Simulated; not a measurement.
# Calculations on WH2OCl3F3

## 1. Relaxation

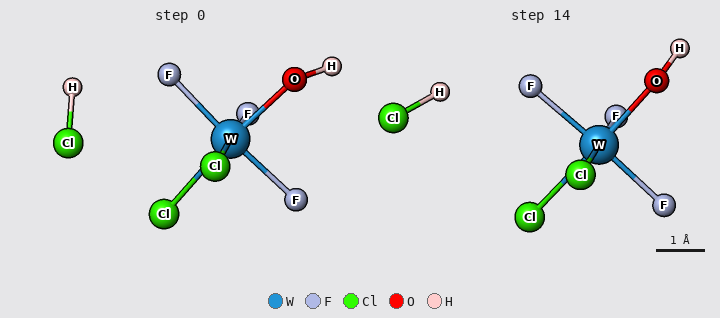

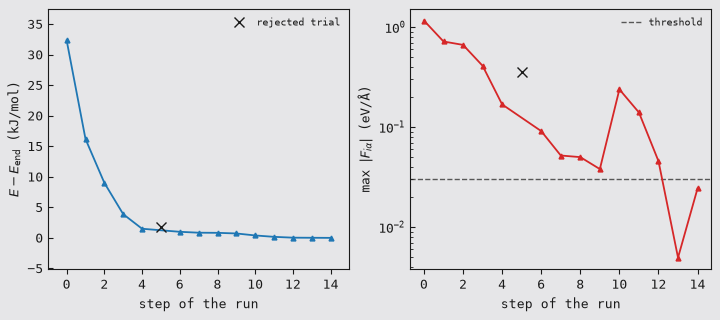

First and last geometry of a relaxation of WH$_{2}$OCl$_{3}$F$_{3}$, with the history of the run. A ball-and-stick model, seen at a tilt.

The run was meant to prepare an end point of a later path (reaction) calculation, from a guessed geometry; whether the relaxed structure still is that end point isn't judged here.

Method: RKS PBE/def2-SVP.

Input file:
```yaml
crystal:
  periodic: [false, false, false]
  atoms:
    - { symbol: W, position_ang: [0.032519, 0.048581, -0.201456] }
    - { symbol: F, position_ang: [0.160119, -0.029107, 1.6579] }
    - { symbol: Cl, position_ang: [2.297113, 0.128348, -0.510681] }
    - { symbol: O, position_ang: [-0.103036, 1.930151, -0.128602] }
    - { symbol: H, position_ang: [-0.836657, 2.510242, -0.408884] }
    - { symbol: F, position_ang: [-1.853116, 0.088761, 0.026277] }
    - { symbol: Cl, position_ang: [-0.225519, -2.226825, -0.477034] }
    - { symbol: F, position_ang: [-0.250987, 0.197368, -2.058735] }
    - { symbol: Cl, position_ang: [2.072041, -2.090338, 1.884384] }
    - { symbol: H, position_ang: [1.246423, -1.49078, 2.744631] }
basis:
  gaussian: { orbitals: def2-SVP }
hamiltonian:
  xc: pbe
relax:
  f_tol: 0.03
  max_steps: 50
```

Command:
```bash
dft run input.yaml --threads 4 --pin off --max-ram 5120MiB --backend cpu --events-out ev --progress --plain --runs-dir out
```

What do the curves and the structures tell?

Answer. It converged. The atom that moves furthest after the best rigid fit is Cl9 (0.92 Å). By element the largest moves are Cl 0.92 Å, H 0.46 Å, F 0.25 Å, W 0.23 Å, O 0.05 Å. Near-neighbour distances that change, for instance: Cl9–H10 1.335 → 1.301 Å, W1–F2 1.865 → 1.896 Å, W1–F8 1.885 → 1.871 Å, W1–O4 1.888 → 1.878 Å. Bond angles that change, for instance: F2–W1–Cl7 94.9° → 88.1°, O4–W1–F8 87.1° → 92.1°, F2–W1–Cl3 93.9° → 90.4°. Over 13 accepted moves (14 points after the start) the energy falls by 32.3 kJ/mol. Largest force component: 1.2 eV/Å at the start, 0.024 eV/Å at the end. The line search rejected the trial step at point 5 of the run, counted from 0.

## 2. Relaxation

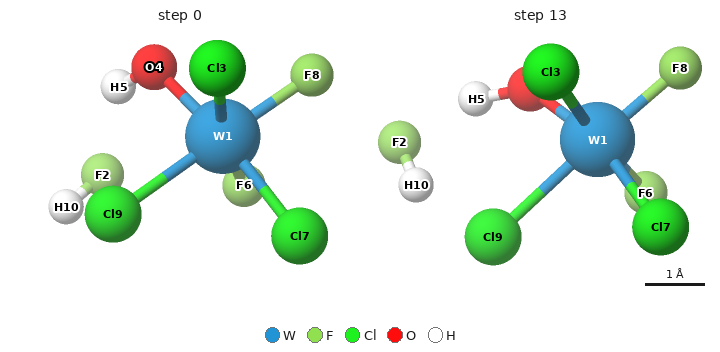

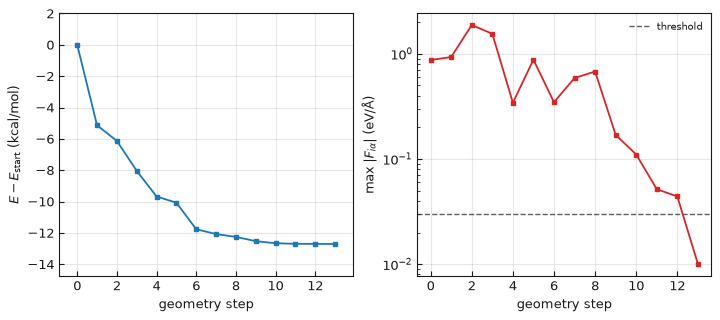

First and last geometry of a relaxation of WH₂OCl₃F₃, with the history of the run. The picture is a ball-and-stick view, seen from a free direction.

The run was meant to prepare an end point of a later path (reaction) calculation, from a guessed geometry; whether the relaxed structure still is that end point isn't judged here.

All numbers below come from an electronic-structure code, RKS PBE/def2-SVP. Settings: no spin polarisation; force threshold 0.03 eV/Å; at most 50 steps.

Did the run converge, and what did it change?

Answer. It converged. F2 moves most after the best rigid fit: 1.26 Å. Largest moves by element: F 1.26 Å, Cl 0.87 Å, H 0.65 Å, O 0.60 Å, W 0.28 Å. Among the contacts that change: W1–F2 3.088 → 3.808 Å, Cl9–H10 2.564 → 2.008 Å, W1–Cl9 2.383 → 2.433 Å, F2–H10 0.934 → 0.972 Å. Among the angles between lasting bonds that change: W1–O4–H5 120.1° → 136.5°, F6–W1–Cl9 98.2° → 90.5°, O4–W1–Cl9 89.1° → 83.0°. Over 13 geometry steps the energy falls by 12.7 kcal/mol. Largest force component: 0.87 eV/Å at the start, 0.01 eV/Å at the end. Cost: 47 s on 4 threads of Arm Neoverse V1, on a shared host, peak memory 0.25 GiB.

```csv
step,"E − E(0), kcal/mol","largest force component, eV/Å"
0,0.00,0.8721
1,-5.13,0.9316
2,-6.13,1.8801
3,-8.04,1.5478
4,-9.68,0.3426
5,-10.07,0.8779
6,-11.76,0.3468
7,-12.07,0.5885
8,-12.25,0.6780
9,-12.53,0.1696
10,-12.66,0.1103
11,-12.70,0.0517
12,-12.70,0.0440
13,-12.70,0.0101
```

## 3. Path

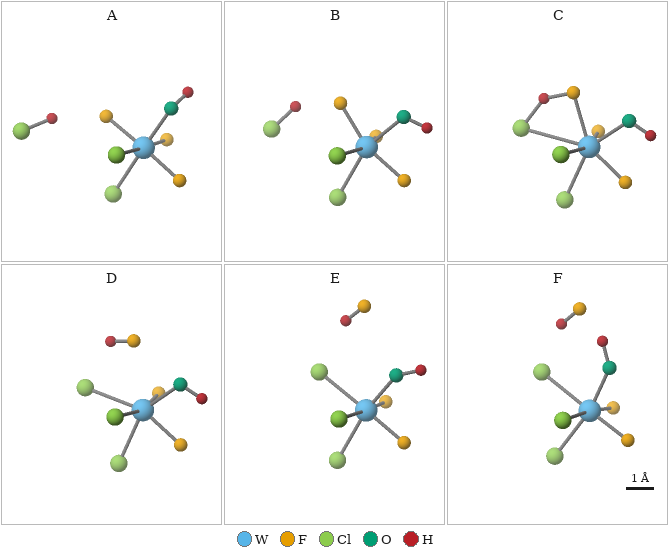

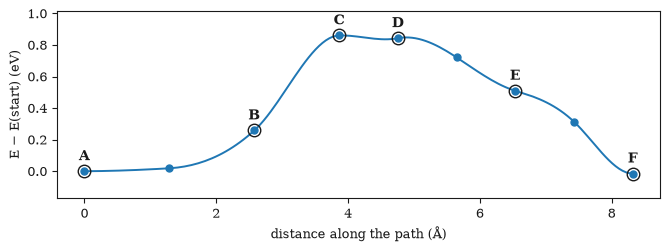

NEB run on WH₂OCl₃F₃. Images are numbered from 0 (start) to 8 (end). Frames A to F are images 0, 2, 3, 4, 6, 8. Style: ball-and-stick. Shown face on.

Theory: RKS PBE/def2-SVP. Set-up: 7 movable images; climbing image; force threshold 0.03 eV/Å; iteration limit 60; starting path through a guess of the saddle point.

### What happens along the path, and what is the barrier?

The energy climbs by 0.86 eV to image 3 and then falls by 0.88 eV, so the end point sits at −0.02 eV. Breaking: Cl–H (1.30 → 2.01 Å), F–W (1.90 → 3.81 Å). Forming: F–H (2.02 → 0.97 Å), Cl–W (4.58 → 2.43 Å). The band is converged. At the top, the vibrational analysis gives one imaginary mode (255i cm⁻¹), as a transition state must have.

Cost: 14 min on 4 threads of Arm Neoverse V1, with other jobs on the host, peak memory 0.29 GiB.
